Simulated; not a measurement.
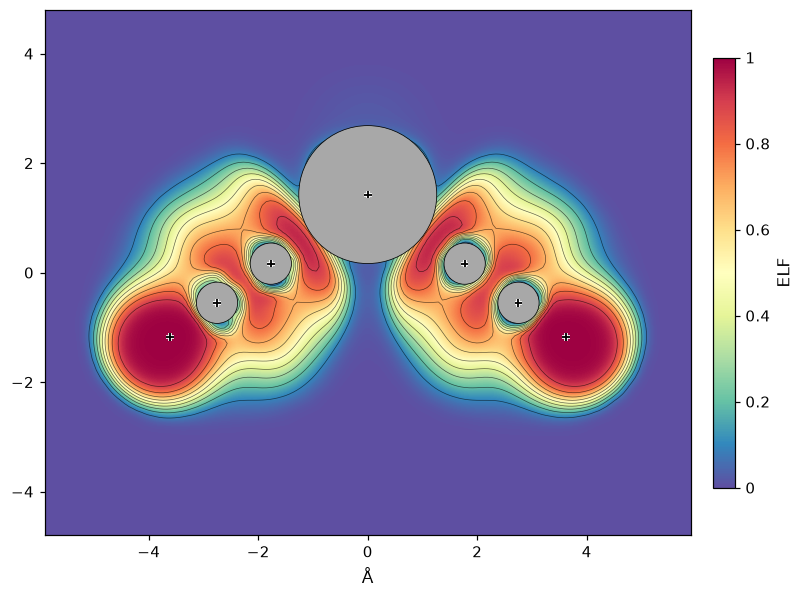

The ELF on a plane through atoms (crosses mark nuclei in the plane; grey discs cover the cores).

Method: RKS PBE0-D4/def2-TZVPP.

Candidates:
A. C4H2F2Zr (SMILES C#[C][Zr]([F])([F])[C]#C)
B. C4H8F2 (SMILES CC(F)C(C)F)
C. C3H9FGe (SMILES [CH3][Ge]([CH3])([CH3])[F])

Question: Which system is this?

Answer: Candidate A: C4H2F2Zr on the plane of atoms C2, Zr3 and C6, which holds C, Zr and H. C–C (1.22 Å): the ELF peaks at about 0.85 between the atoms (a multiple bond). C–Zr (2.17 Å): the ELF peaks at about 0.95 in the valence shell of C, 0.7 Å from its nucleus, and is about 0.40 at the midpoint.

Timing: 3 timed runs behind this (PBE0-D4/def2-TZVPP single point) took 3.4 to 3.9 s of wall time each, on 4 threads of various AMD EPYC and Arm Neoverse processors. Shared hosts; development build.
